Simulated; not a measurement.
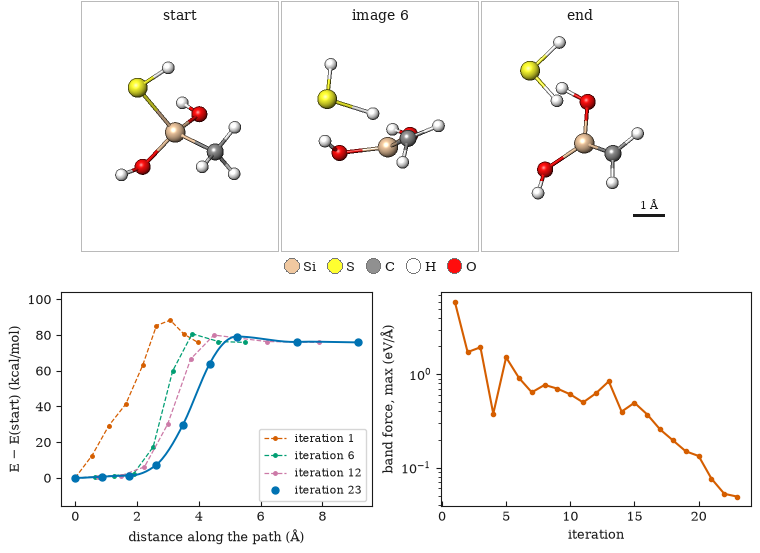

NEB run on CH₆O₂SSi. Images are numbered from 0 (start) to 8 (end). The plot follows the band through its iterations. The picture is a ball-and-stick view, seen from a free direction.

Method: RKS B3LYP-D4/6-31G*. Run with 7 movable images; climbing image; force threshold 0.05 eV/Å; iteration limit 60; starting path through a guess of the saddle point.

Question: Judge this run.

Answer: The result is final at these settings. The band converged in 23 iterations. The largest component of the band force went from 6 to 0.049 eV/Å. The climbing image converged on the top of the path. Its vibrational analysis gives one imaginary mode (981i cm⁻¹), as a transition state must have. The first iteration put the highest image at 88.3 kcal/mol. Forward barrier 79.2 kcal/mol, backward barrier 3.3 kcal/mol, with image 6 at the top; the reaction energy is +75.9 kcal/mol.

Cost: 6.4 min on 2 threads of Intel(R) Xeon(R) Platinum 8488C (Sapphire Rapids), on a shared host, peak memory 0.23 GiB.
